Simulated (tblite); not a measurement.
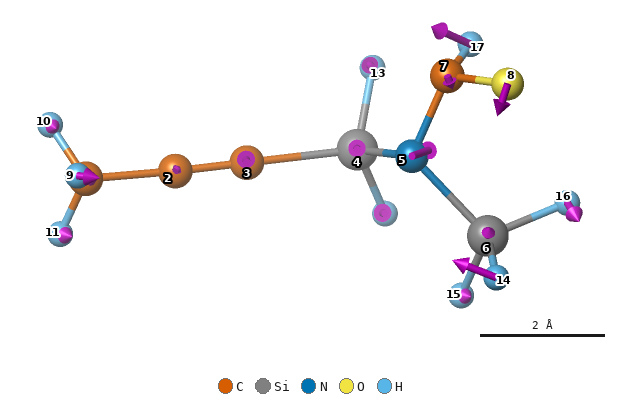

This is a relaxation of C$_{4}$H$_{9}$NOSi$_{2}$ (charge −1, multiplicity 2). The starting structure is drawn; purple arrows show the displacements, at their true length. The two geometries are superimposed by the best rigid fit.

Style: ball-and-stick. Shown face on.

Computed with tblite 0.8.0, GFN2-xTB geometry optimisation, gas phase. 

Question: What happened in the run?

Answer: An H atom moves most after the best rigid fit: 1.00 Å. By element the largest moves are H 1.00 Å, N 0.85 Å, O 0.56 Å, C 0.45 Å, Si 0.39 Å. Among the contacts that change: O–Si 2.817 → 2.079 Å, C–Si 2.699 → 2.323 Å, Si–Si 2.930 → 3.253 Å, C–N 1.449 → 1.336 Å. Among the angles between lasting bonds that change: Si–N–Si 110.5° → 134.2°, C–Si–N 107.3° → 126.9°, Si–N–C 107.9° → 126.7°. After 114 geometry steps the energy has fallen by 167.7 kJ/mol.

Timing: the GFN2-xTB geometry optimisation behind this (17 atoms in its input) took 1.1 s (wall time) on one thread of Arm Neoverse V1, with a peak memory of 0.18 GiB. The host was shared, so the time is rough.
